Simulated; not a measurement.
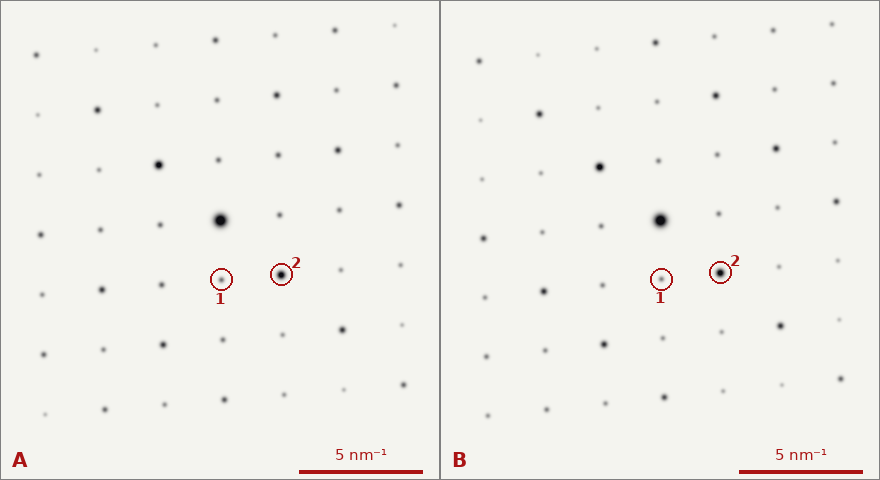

Kinematic electron diffraction patterns (120 kV, B = 0.5 Å², same scale) along [100] of the run's own cell, for the start and the end of one relaxation of Rb2Ge with DFT PBE, scalar-relativistic, plane waves, PAW. k mesh 16×16×16. The start is a generated model structure, and the relaxation ends in the nearest stationary point of its symmetry, not necessarily the ground state. Spot 1 is 0 -1 0 and spot 2 is 0 0 -1 in both.

Start structure:

```
CELL_PARAMETERS angstrom
-2.15435 2.15435 7.33201
2.15435 -2.15435 7.33201
2.15435 2.15435 -7.33201
ATOMIC_POSITIONS crystal
Rb 0.63474 0.63474 0.00000
Rb 0.36526 0.36526 0.00000
Ge 0.00000 0.00000 0.00000
```

Which pattern belongs to the start structure, and which to the relaxed one?

B is the start: its cell gives d(1) = 4.134 Å, d(2) = 3.047 Å and an angle of 47.3°. A is the relaxed structure, with d(1) = 4.078 Å (-1.3 %), d(2) = 2.971 Å (-2.5 %) and 46.7°.

Name reflections whose intensity changes strongly on relaxation.

0 2 -1 goes from 3.9 to 9.3 % of the strongest spot.

What did the relaxation do to the structure and the energy?

The volume changed by +10.0 % to 49.90 Å³ an atom; with the mean shift removed, the atoms moved by up to 0.21 Å relative to the cell; the space group stayed I4/mmm (No. 139); the free energy fell by 7.1 meV an atom. Relaxed cell: a = 8.986 Å, b = 8.986 Å, c = 8.986 Å, α = 152.96°, β = 152.96°, γ = 38.61°.

Run time: the PBE cell relaxation behind this (3 atoms in its input) took 15 min of wall time on one thread of Arm Neoverse V1, with a peak memory of 1.1 GiB. Command: `dft run input.yaml --threads 1 --pin off --max-ram 2560MiB --backend cpu --events-out ev --progress --plain --runs-dir out`. The host was shared, and the program was a development build.
